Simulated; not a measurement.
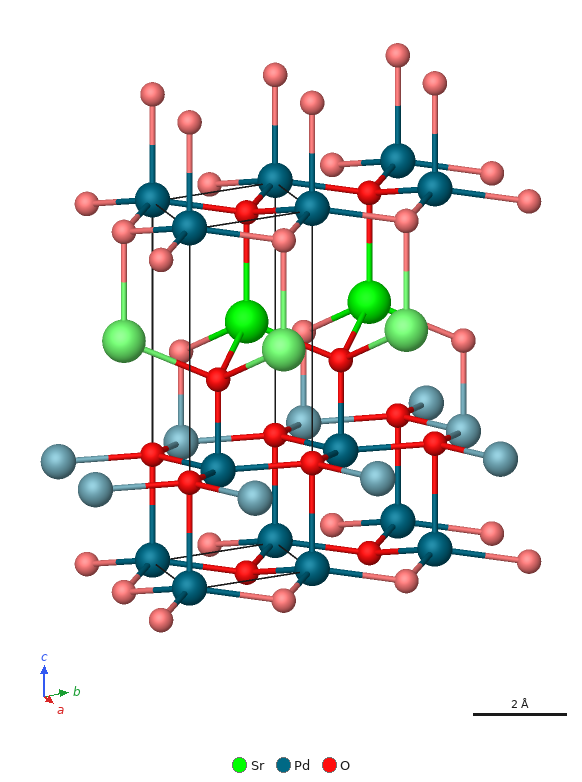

**Figure 1.** The starting structure (ball-and-stick view of the cell of the calculation, repeated 1 × 2 × 1, seen slightly off an axis; neighbours outside the cell are drawn fainter). An atom can appear more than once, as a periodic image. Near neighbours in the periodic cell (some may lie outside the picture): Sr has 4 O at 2.29 to 2.40 Å; Pd has 4 O at 1.99 to 2.32 Å; O has 4 Pd at 2.09 to 2.32 Å; O has 1 Pd at 1.99 Å and 3 Sr at 2.29 Å; O has 3 Pd at 2.12 Å and 1 Sr at 2.40 Å.

Geometry relaxation, with input and output: SrPd$_{2}$O$_{3}$ (part 1 of 2)

System: SrPd$_{2}$O$_{3}$ (P3m1, 6 atoms in the cell).
Method: DFT, r2SCAN+rVV10, plane waves, PAW, no spin polarisation.

The structure was built on a prototype by a generator; it need not be a known phase. The geometry comes from this level: PBEsol.

## Input file
```yaml
crystal:
  lattice:
    - [3.6232093472, 0.0, 0.0]
    - [-1.8116046736, 3.1377913379, 0.0]
    - [0.0, 0.0, 7.9238360275]
  atoms:
    - { symbol: Sr, position: [0.3333333333, 0.6666666667, 0.6571329117] }
    - { symbol: Pd, position: [0.0, 0.0, 1.0056665622] }
    - { symbol: Pd, position: [0.6666666667, 0.3333333333, 0.2886417208] }
    - { symbol: O, position: [0.0, 0.0, 0.2981082596] }
    - { symbol: O, position: [0.6666666667, 0.3333333333, 0.5401283715] }
    - { symbol: O, position: [0.3333333333, 0.6666666667, 0.9603221741] }
kpoints:
  mp_grid: { grid: [12, 12, 4] }
hamiltonian:
  xc: r2scan
  dispersion: rvv10
scf:
  occupations: { method: fermi_dirac, width: 0.03 }
relax:
  f_tol: 0.01
  cell: {}
  max_steps: 120
output:
  write_density: true
  write_potential: true
  elf: true
  volumetric_format: npy
```

Hardware: 2 threads of Arm Neoverse V2, 24 GiB of memory available, shared host.

Launch command:
```bash
dft run input.yaml --threads 2 --pin off --max-ram 2211MiB --backend cpu --events-out ev --progress --plain --runs-dir out
```

## What the program printed
```
Engine: dft, aarch64-unknown-linux-gnu
Pseudopotentials: kind: paw
Pseudopotential: Sr, paw, valence charge 10, recommended cutoff 500 eV (meta_gga), Sr.paw
Pseudopotential: Pd, paw, valence charge 18, recommended cutoff 500 eV (meta_gga), Pd.paw
Pseudopotential: O, paw, valence charge 6, recommended cutoff 500 eV (meta_gga), O.paw
Functional definition: r2SCAN+rVV10
  parameter k0 = 0.174
  parameter k1 = 0.065
  parameter a1 = 4.9479
  exchange = r2scan_x(k0 = k0, k1 = k1, a1 = a1)
  correlation = r2scan_c + rvv10(11.95, 0.0093)
Crystal: 6 atoms, lattice volume = 90.085 Å³
Basis set: ecut = 500 eV, 2333 PW (Γ), exchange–correlation on 120×120×288 points (64 copies of the dense FFT grid, shifted against one another)
Bands: 39, of which v1, the nominal top of the filled ones, is band 32 counted from 1 (31 counted from 0)
Symmetry: 6 space group operations
Space group: P3m1 (ITA 156), of the structure as read, at distance tolerance 4.5e-5 Å
k-points: 69 of 576 (time reversal used)
Non-local potential: Sr, projectors of the file, l = 0: 3, l = 1: 2, l = 2: 2
Non-local potential: Pd, projectors of the file, l = 0: 2, l = 1: 2, l = 2: 2, l = 3: 1
Non-local potential: O, projectors of the file, l = 0: 2, l = 1: 2, l = 2: 1
PAW form: soft (Blöchl's): semilocal exchange-correlation on the pseudo side does not see the compensation charge
rVV10 density: all electrons in the spheres
PAW frozen core: Sr, regenerated for the run's functional (the file was generated under x = pbe(κ = 0.804, μ = 0.2195149727645171), c = pbe(β = 0.06672455060314922))
PAW frozen core: Pd, regenerated for the run's functional (the file was generated under x = pbe(κ = 0.804, μ = 0.2195149727645171), c = pbe(β = 0.06672455060314922))
PAW frozen core: O, regenerated for the run's functional (the file was generated under x = pbe(κ = 0.804, μ = 0.2195149727645171), c = pbe(β = 0.06672455060314922))
PAW one-centre angular grid: Sr, 302 points (default); XC on 160 Gauss nodes
PAW one-centre angular grid: Pd, 590 points (default); XC on 160 Gauss nodes
PAW one-centre angular grid: O, 302 points (default); XC on 160 Gauss nodes
Initial density: superposition of atomic densities (neutral atoms: chi_scale 0, normalization atom), corrected by the library's trained network
Initial wavefunctions: pseudopotential atomic-orbital guess
Functional: x = r2scan, c = r2scan + rvv10(b = 11.95, C = 0.0093); τ floored in thin density (d = 2e-4 eV/Å³)
SCF iter   1: F=—  HF=-19223.367551 eV  |F-HF|=—  |Δ(HF+E_count)|=         —  Δρ=1.94e-2  dr2=2.99e-1  dr2_τ=2.03e-1  ethr=1.77e-3  ⟨swp⟩=7.8  Hψ=12784  notcnv=0  defer=5
preconditioner: auto → LDOS  [metal: Δε(μ)=0.001 eV  Ē_g=11.137 eV  σ=0.030 eV  W_gap=0.01  n_scr=36 (ndim 8)  ℏωp=26.5 eV  f_vac=0.044  D(μ)=4.28/eV (n_scr^D=36)  β→1.0]
SCF iter   2: F=—  HF=-19223.515024 eV  |F-HF|=—  |Δ(HF+E_count)|=   1.47e-1  Δρ=9.25e-3  dr2=9.02e-2  dr2_τ=5.48e-3  ethr=4.66e-4  ⟨swp⟩=2.8  Hψ=5024  notcnv=0  defer=112
SCF iter   3: F=—  HF=-19223.501309 eV  |F-HF|=—  |Δ(HF+E_count)|=   1.37e-2  Δρ=3.94e-3  dr2=1.92e-2  dr2_τ=1.65e-3  ethr=1.41e-4  ⟨swp⟩=3.0  Hψ=4403  notcnv=0  defer=112
SCF iter   4: F=—  HF=-19223.498705 eV  |F-HF|=—  |Δ(HF+E_count)|=   2.60e-3  Δρ=2.05e-3  dr2=4.21e-3  dr2_τ=1.69e-4  ethr=3.00e-5  ⟨swp⟩=2.1  Hψ=3842  notcnv=0  defer=112
SCF iter   5: F=—  HF=-19223.498192 eV  |F-HF|=—  |Δ(HF+E_count)|=   5.14e-4  Δρ=9.50e-4  dr2=1.02e-3  dr2_τ=3.75e-5  ethr=6.58e-6  ⟨swp⟩=1.0  Hψ=2616  notcnv=0  defer=112
SCF iter   6: F=—  HF=-19223.498042 eV  |F-HF|=—  |Δ(HF+E_count)|=   1.49e-4  Δρ=2.53e-4  dr2=7.97e-5  dr2_τ=3.50e-6  ethr=1.60e-6  ⟨swp⟩=2.2  Hψ=3575  notcnv=0  defer=112
SCF iter   7: F=—  HF=-19223.498031 eV  |F-HF|=—  |Δ(HF+E_count)|=   1.08e-5  Δρ=7.48e-5  dr2=4.62e-6  dr2_τ=4.82e-7  ethr=1.25e-7  ⟨swp⟩=2.0  Hψ=3675  notcnv=0  defer=112
SCF iter   8: F=—  HF=-19223.498031 eV  |F-HF|=—  |Δ(HF+E_count)|=   2.17e-8  Δρ=2.52e-5  dr2=5.91e-7  dr2_τ=5.58e-8  ethr=7.21e-9  ⟨swp⟩=2.0  Hψ=3747  notcnv=0  defer=112
SCF iter   9: F=—  HF=-19223.498031 eV  |F-HF|=—  |Δ(HF+E_count)|=  5.53e-10  Δρ=1.27e-5  dr2=1.88e-7  dr2_τ=4.64e-9  ethr=1.56e-10  ⟨swp⟩=9.3  Hψ=18901  notcnv=0
SCF iter  10: F=-19223.498031 eV  HF=-19223.498031 eV  |F-HF|=2.64e-8  |Δ(HF+E_count)|=   5.72e-9  Δρ=5.73e-6  dr2=3.07e-8  dr2_τ=1.34e-9  ethr=1.56e-10  ⟨swp⟩=9.0  Hψ=17039  notcnv=0
SCF 1 converged in 10 iterations: F = -19223.498031 eV  dr2 = 3.07e-8
  greatest PAW one-centre occupation: 1.004 electrons in one spin orbital (limit 2), on the Pd atom at site 1 (counted from 0), in its partial waves of l = 0
relax step   1: F+E_penalty+E_count = -19223.49803125 eV  Δ(F+E_penalty+E_count) = +0.000e0 eV  max|allowed force component| = 4.099e-1 eV/Å  Δτ_max = 0.0000 Å  P = +1.351 GPa  Ω = 90.085 Å³  (10 SCF iters, dr2 threshold 1.00e-7 eV, accepted)
Crystal: 6 atoms, lattice volume = 91.158 Å³
rVV10 density: all electrons in the spheres
Initial density: handed on by an earlier stage of this run
Initial wavefunctions: those handed on with the density
iter 1 solved again at ethr=4.63e-5 eV; its pass at ethr=3.10e-3 eV (dr2=2.96e-2 eV) is discarded
SCF iter   1: F=—  HF=-19223.388794 eV  |F-HF|=—  |Δ(HF+E_count)|=         —  Δρ=7.82e-3  dr2=3.02e-2  dr2_τ=2.37e-1  ethr=4.63e-5  ⟨swp⟩=2.6  Hψ=12926  notcnv=0
preconditioner: auto → LDOS  [metal: Δε(μ)=0.028 eV  Ē_g=10.974 eV  σ=0.030 eV  W_gap=0.22  n_scr=36 (ndim 8)  ℏωp=26.4 eV  f_vac=0.048  D(μ)=2.93/eV (n_scr^D=24)  β→1.0]
SCF iter   2: F=—  HF=-19223.520118 eV  |F-HF|=—  |Δ(HF+E_count)|=   1.31e-1  Δρ=5.60e-3  dr2=1.91e-2  dr2_τ=2.71e-3  ethr=4.63e-5  ⟨swp⟩=3.0  Hψ=5559  notcnv=0
SCF iter   3: F=—  HF=-19223.515899 eV  |F-HF|=—  |Δ(HF+E_count)|=   4.22e-3  Δρ=1.45e-3  dr2=2.16e-3  dr2_τ=1.06e-4  ethr=2.99e-5  ⟨swp⟩=2.0  Hψ=4492  notcnv=0
SCF iter   4: F=—  HF=-19223.515864 eV  |F-HF|=—  |Δ(HF+E_count)|=   3.53e-5  Δρ=6.70e-4  dr2=3.38e-4  dr2_τ=5.41e-5  ethr=3.38e-6  ⟨swp⟩=2.1  Hψ=3998  notcnv=0
SCF iter   5: F=—  HF=-19223.515798 eV  |F-HF|=—  |Δ(HF+E_count)|=   6.56e-5  Δρ=1.60e-4  dr2=1.88e-5  dr2_τ=4.30e-6  ethr=5.29e-7  ⟨swp⟩=2.0  Hψ=4130  notcnv=0
SCF iter   6: F=—  HF=-19223.515796 eV  |F-HF|=—  |Δ(HF+E_count)|=   2.52e-6  Δρ=7.38e-5  dr2=5.58e-6  dr2_τ=3.33e-7  ethr=2.94e-8  ⟨swp⟩=2.0  Hψ=3727  notcnv=0
SCF iter   7: F=—  HF=-19223.515795 eV  |F-HF|=—  |Δ(HF+E_count)|=   6.15e-7  Δρ=3.63e-5  dr2=1.28e-6  dr2_τ=3.95e-8  ethr=8.72e-9  ⟨swp⟩=2.2  Hψ=3355  notcnv=0
SCF iter   8: F=-19223.515794 eV  HF=-19223.515795 eV  |F-HF|=2.87e-7  |Δ(HF+E_count)|=   1.65e-7  Δρ=1.78e-5  dr2=3.35e-7  dr2_τ=1.09e-8  ethr=9.37e-10  ⟨swp⟩=10.0  Hψ=19654  notcnv=0
SCF 2 converged in 8 iterations: F = -19223.515794 eV  dr2 = 3.35e-7
relax step   2: F+E_penalty+E_count = -19223.51579449 eV  Δ(F+E_penalty+E_count) = -1.776e-2 eV  max|allowed force component| = 2.099e-1 eV/Å  Δτ_max = 0.0415 Å  P = -0.154 GPa  Ω = 91.158 Å³  energy of the carried Pulay correction = -9.806e-4 eV  (8 SCF iters, dr2 threshold 6.00e-7 eV, accepted)
Crystal: 6 atoms, lattice volume = 91.025 Å³
rVV10 density: all electrons in the spheres
iter 1 solved again at ethr=6.20e-5 eV; its pass at ethr=3.10e-3 eV (dr2=3.97e-2 eV) is discarded
SCF iter   1: F=—  HF=-19223.424502 eV  |F-HF|=—  |Δ(HF+E_count)|=         —  Δρ=8.02e-3  dr2=4.14e-2  dr2_τ=2.26e-1  ethr=6.20e-5  ⟨swp⟩=2.3  Hψ=12122  notcnv=0
preconditioner: auto → LDOS  [metal: Δε(μ)=0.041 eV  Ē_g=10.970 eV  σ=0.030 eV  W_gap=0.32  n_scr=36 (ndim 8)  ℏωp=26.4 eV  f_vac=0.044  D(μ)=2.21/eV (n_scr^D=10)  β→1.0]
SCF iter   2: F=—  HF=-19223.529987 eV  |F-HF|=—  |Δ(HF+E_count)|=   1.05e-1  Δρ=4.86e-3  dr2=3.54e-2  dr2_τ=1.24e-3  ethr=6.20e-5  ⟨swp⟩=3.1  Hψ=5599  notcnv=0
SCF iter   3: F=—  HF=-19223.522291 eV  |F-HF|=—  |Δ(HF+E_count)|=   7.70e-3  Δρ=1.52e-3  dr2=2.48e-3  dr2_τ=2.14e-4  ethr=5.52e-5  ⟨swp⟩=2.9  Hψ=4457  notcnv=0
SCF iter   4: F=—  HF=-19223.522019 eV  |F-HF|=—  |Δ(HF+E_count)|=   2.72e-4  Δρ=4.24e-4  dr2=1.83e-4  dr2_τ=2.12e-5  ethr=3.87e-6  ⟨swp⟩=2.0  Hψ=4005  notcnv=0
SCF iter   5: F=—  HF=-19223.522013 eV  |F-HF|=—  |Δ(HF+E_count)|=   5.75e-6  Δρ=1.14e-4  dr2=7.04e-6  dr2_τ=2.04e-6  ethr=2.85e-7  ⟨swp⟩=2.0  Hψ=3746  notcnv=0
SCF iter   6: F=—  HF=-19223.522012 eV  |F-HF|=—  |Δ(HF+E_count)|=   1.02e-6  Δρ=4.08e-5  dr2=1.48e-6  dr2_τ=1.38e-7  ethr=1.10e-8  ⟨swp⟩=2.0  Hψ=4103  notcnv=0
SCF iter   7: F=-19223.522011 eV  HF=-19223.522012 eV  |F-HF|=2.26e-7  |Δ(HF+E_count)|=   1.51e-7  Δρ=1.80e-5  dr2=2.89e-7  dr2_τ=2.02e-8  ethr=9.37e-10  ⟨swp⟩=10.0  Hψ=19200  notcnv=0
SCF 3 converged in 7 iterations: F = -19223.522011 eV  dr2 = 2.89e-7
relax step   3: F+E_penalty+E_count = -19223.52201145 eV  Δ(F+E_penalty+E_count) = -6.217e-3 eV  max|allowed force component| = 7.341e-2 eV/Å  Δτ_max = 0.0415 Å  P = -0.258 GPa  Ω = 91.025 Å³  energy of the carried Pulay correction = -8.595e-4 eV  (7 SCF iters, dr2 threshold 6.00e-7 eV, accepted)
Crystal: 6 atoms, lattice volume = 90.997 Å³
rVV10 density: all electrons in the spheres
iter 1 solved again at ethr=2.56e-6 eV; its pass at ethr=3.10e-3 eV (dr2=1.64e-3 eV) is discarded
SCF iter   1: F=—  HF=-19223.520950 eV  |F-HF|=—  |Δ(HF+E_count)|=         —  Δρ=1.69e-3  dr2=1.71e-3  dr2_τ=6.35e-3  ethr=2.56e-6  ⟨swp⟩=2.8  Hψ=12918  notcnv=0
preconditioner: auto → LDOS  [metal: Δε(μ)=0.064 eV  Ē_g=10.985 eV  σ=0.030 eV  W_gap=0.42  n_scr=36 (ndim 8)  ℏωp=26.4 eV  f_vac=0.043  D(μ)=2.48/eV (n_scr^D=22)  β→1.0]
SCF iter   2: F=—  HF=-19223.523271 eV  |F-HF|=—  |Δ(HF+E_count)|=   2.32e-3  Δρ=1.24e-3  dr2=2.34e-3  dr2_τ=1.06e-4  ethr=2.56e-6  ⟨swp⟩=2.0  Hψ=4899  notcnv=0
SCF iter   3: F=—  HF=-19223.522746 eV  |F-HF|=—  |Δ(HF+E_count)|=   5.25e-4  Δρ=2.60e-4  dr2=3.85e-5  dr2_τ=8.06e-6  ethr=2.56e-6  ⟨swp⟩=2.1  Hψ=3923  notcnv=0
SCF iter   4: F=—  HF=-19223.522743 eV  |F-HF|=—  |Δ(HF+E_count)|=   2.80e-6  Δρ=9.12e-5  dr2=6.53e-6  dr2_τ=5.19e-7  ethr=6.01e-8  ⟨swp⟩=2.0  Hψ=4186  notcnv=0
SCF iter   5: F=—  HF=-19223.522742 eV  |F-HF|=—  |Δ(HF+E_count)|=   2.34e-7  Δρ=4.14e-5  dr2=1.19e-6  dr2_τ=9.66e-8  ethr=1.02e-8  ⟨swp⟩=1.8  Hψ=3830  notcnv=0
SCF iter   6: F=—  HF=-19223.522742 eV  |F-HF|=—  |Δ(HF+E_count)|=   1.08e-7  Δρ=1.98e-5  dr2=4.12e-7  dr2_τ=1.37e-8  ethr=5.32e-10  ⟨swp⟩=10.0  Hψ=19159  notcnv=0
SCF iter   7: F=-19223.522742 eV  HF=-19223.522742 eV  |F-HF|=2.72e-8  |Δ(HF+E_count)|=   5.39e-8  Δρ=6.59e-6  dr2=3.28e-8  dr2_τ=4.25e-9  ethr=5.32e-10  ⟨swp⟩=9.2  Hψ=17960  notcnv=0
SCF 4 converged in 7 iterations: F = -19223.522742 eV  dr2 = 3.28e-8
relax step   4: F+E_penalty+E_count = -19223.52274230 eV  Δ(F+E_penalty+E_count) = -7.308e-4 eV  max|allowed force component| = 2.936e-2 eV/Å  Δτ_max = 0.0080 Å  P = -0.152 GPa  Ω = 90.997 Å³  energy of the carried Pulay correction = -8.338e-4 eV  (7 SCF iters, dr2 threshold 3.40e-7 eV, accepted)
Crystal: 6 atoms, lattice volume = 90.860 Å³
rVV10 density: all electrons in the spheres
iter 1 solved again at ethr=2.25e-6 eV; its pass at ethr=3.10e-3 eV (dr2=1.44e-3 eV) is discarded
SCF iter   1: F=—  HF=-19223.522548 eV  |F-HF|=—  |Δ(HF+E_count)|=         —  Δρ=8.73e-4  dr2=1.48e-3  dr2_τ=1.17e-3  ethr=2.25e-6  ⟨swp⟩=2.4  Hψ=9956  notcnv=0
preconditioner: auto → LDOS  [metal: Δε(μ)=0.029 eV  Ē_g=10.992 eV  σ=0.030 eV  W_gap=0.23  n_scr=36 (ndim 8)  ℏωp=26.4 eV  f_vac=0.042  D(μ)=2.34/eV (n_scr^D=22)  β→1.0]
SCF iter   2: F=—  HF=-19223.523104 eV  |F-HF|=—  |Δ(HF+E_count)|=   5.55e-4  Δρ=4.65e-4  dr2=3.80e-4  dr2_τ=2.87e-5  ethr=2.25e-6  ⟨swp⟩=2.1  Hψ=3819  notcnv=0
SCF iter   3: F=—  HF=-19223.523033 eV  |F-HF|=—  |Δ(HF+E_count)|=   7.06e-5  Δρ=1.72e-4  dr2=5.12e-5  dr2_τ=4.28e-6  ethr=5.94e-7  ⟨swp⟩=2.0  Hψ=4051  notcnv=0
SCF iter   4: F=—  HF=-19223.523023 eV  |F-HF|=—  |Δ(HF+E_count)|=   9.80e-6  Δρ=5.91e-5  dr2=4.46e-6  dr2_τ=1.90e-7  ethr=8.00e-8  ⟨swp⟩=2.0  Hψ=3647  notcnv=0
SCF iter   5: F=—  HF=-19223.523023 eV  |F-HF|=—  |Δ(HF+E_count)|=   4.23e-7  Δρ=3.08e-5  dr2=7.69e-7  dr2_τ=3.98e-8  ethr=6.97e-9  ⟨swp⟩=1.4  Hψ=3234  notcnv=0
SCF iter   6: F=—  HF=-19223.523023 eV  |F-HF|=—  |Δ(HF+E_count)|=   8.95e-8  Δρ=1.49e-5  dr2=1.93e-7  dr2_τ=7.02e-9  ethr=1.20e-9  ⟨swp⟩=1.4  Hψ=3036  notcnv=0
SCF iter   7: F=-19223.523023 eV  HF=-19223.523023 eV  |F-HF|=1.15e-8  |Δ(HF+E_count)|=   2.87e-8  Δρ=3.86e-6  dr2=1.37e-8  dr2_τ=1.49e-9  ethr=9.36e-11  ⟨swp⟩=9.2  Hψ=17787  notcnv=0
SCF 5 converged in 7 iterations: F = -19223.523023 eV  dr2 = 1.37e-8
relax step   5: F+E_penalty+E_count = -19223.52302278 eV  Δ(F+E_penalty+E_count) = -2.805e-4 eV  max|allowed force component| = 8.838e-3 eV/Å  Δτ_max = 0.0025 Å  P = +0.013 GPa  Ω = 90.860 Å³  energy of the carried Pulay correction = -7.090e-4 eV  (7 SCF iters, dr2 threshold 5.99e-8 eV, accepted)
rVV10 density: all electrons in the spheres
Initial wavefunctions: pseudopotential atomic-orbital guess (no wavefunctions were taken with the density)
iter 1 solved again at ethr=2.18e-6 eV; its pass at ethr=3.10e-3 eV (dr2=1.40e-3 eV) is discarded
SCF iter   1: F=—  HF=-19223.523776 eV  |F-HF|=—  |Δ(HF+E_count)|=         —  Δρ=3.99e-5  dr2=1.87e-7  dr2_τ=1.05e-6  ethr=2.18e-6  ⟨swp⟩=3.1  Hψ=19739  notcnv=0
eigensolver tolerance schedule: the retry pair's looser diagonalisation over-reported the residual by 7475.97 of it (diagonalisation noise at an unbounded share of the residual, at the tolerance the schedule requests for it); recorded, not acted on — ethr = c·dr2/N_el stays at c = 1.0e-1
preconditioner: auto → LDOS  [metal: Δε(μ)=0.018 eV  Ē_g=10.992 eV  σ=0.030 eV  W_gap=0.14  n_scr=36 (ndim 8)  ℏωp=26.4 eV  f_vac=0.042  D(μ)=2.41/eV (n_scr^D=22)  β→1.0]
SCF iter   2: F=—  HF=-19223.523773 eV  |F-HF|=—  |Δ(HF+E_count)|=   2.65e-6  Δρ=1.18e-5  dr2=9.04e-8  dr2_τ=9.87e-9  ethr=2.92e-10  ⟨swp⟩=3.7  Hψ=6896  notcnv=0
SCF iter   3: F=—  HF=-19223.523773 eV  |F-HF|=—  |Δ(HF+E_count)|=   1.79e-8  Δρ=6.67e-6  dr2=3.73e-8  dr2_τ=4.08e-9  ethr=1.41e-10  ⟨swp⟩=2.0  Hψ=4895  notcnv=0
SCF iter   4: F=—  HF=-19223.523773 eV  |F-HF|=—  |Δ(HF+E_count)|=   8.13e-9  Δρ=1.90e-6  dr2=2.42e-9  dr2_τ=1.62e-10  ethr=5.82e-11  ⟨swp⟩=2.0  Hψ=3559  notcnv=0
SCF iter   5: F=—  HF=-19223.523773 eV  |F-HF|=—  |Δ(HF+E_count)|=  5.75e-10  Δρ=4.69e-7  dr2=2.05e-10  dr2_τ=1.64e-11  ethr=3.78e-12  ⟨swp⟩=2.0  Hψ=4754  notcnv=0
SCF iter   6: F=-19223.523773 eV  HF=-19223.523773 eV  |F-HF|=1.09e-11  |Δ(HF+E_count)|=  3.27e-11  Δρ=1.06e-7  dr2=1.00e-11  dr2_τ=1.28e-12  ethr=1.00e-12  ⟨swp⟩=7.1  Hψ=13845  notcnv=0
SCF 6 converged in 6 iterations: F = -19223.523773 eV  dr2 = 1.00e-11
relax step   6: F+E_penalty+E_count = -19223.52377289 eV  Δ(F+E_penalty+E_count) = -7.501e-4 eV  max|allowed force component| = 8.707e-3 eV/Å  Δτ_max = 0.0000 Å  P = +0.013 GPa  Ω = 90.860 Å³  stress off target by 1.59e-2 GPa  SCF on the basis re-selected at this cell (its energy is not comparable with the rows above)  (6 SCF iters)
```

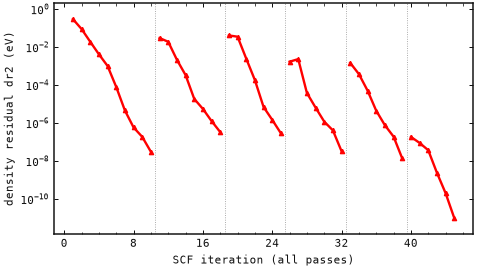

**Figure 2.** Convergence of the self-consistent field: density residual dr2 against the SCF iteration. The dotted lines part the SCF passes of the relaxation: geometry steps, rejected trials and re-solves on a re-selected basis. The 6 passes take 6 to 10 iterations each, 45 in all.

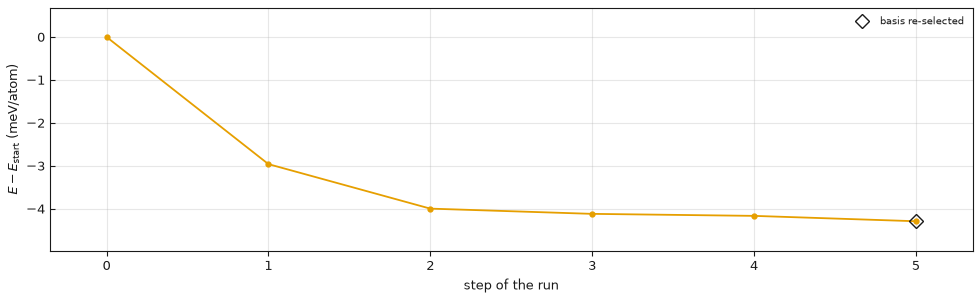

**Figure 3.** Progress of the relaxation, step by step (the first geometry is step 0 here and step 1 in the log).

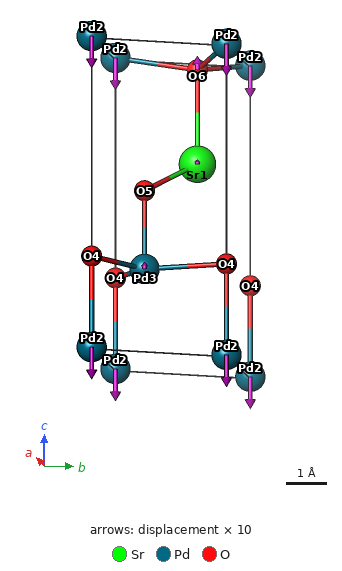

**Figure 4.** The starting structure with the displacements (without the part carried along by the change of the cell) as pink arrows, magnified 10 times (ball-and-stick view of the cell of the calculation, seen at an oblique angle). Over 4 geometry steps the energy falls by 4.2 meV per atom. The largest force component goes from 0.41 to 0.0087 eV/Å. Pressure: 1.35 GPa at the start and 0.01 GPa at the end. The largest move relative to the cell is that of Pd2, 0.083 Å. By element the largest moves are Pd 0.083 Å, O 0.037 Å, Sr 0.013 Å. The volume changes by +0.9 %, with a = b 3.623 → 3.639 Å (+0.4 %), c 7.924 → 7.923 Å (0.0 %). Distances before and after: Pd2–O4 2.317 → 2.408 Å, Sr1–O6 2.402 → 2.426 Å, Pd3–O5 1.993 → 1.982 Å, Sr1–O5 2.288 → 2.298 Å. Among the angles that change: O4–Pd2–O6 99.7° → 96.5°, Sr1–O6–Pd2 99.7° → 96.5°. The space group stays P3m1 (No. 156). A last SCF at the same geometry on a re-selected plane-wave basis shifts the energy by −0.1 meV per atom. (Atoms are counted from 1 in the order of the input.)

Timing: the r2SCAN+rVV10 relaxation behind this (6 atoms in its input) took 3.2 min on 2 threads of Arm Neoverse V2. The machine was shared, so the time is rough. The program was a development build.
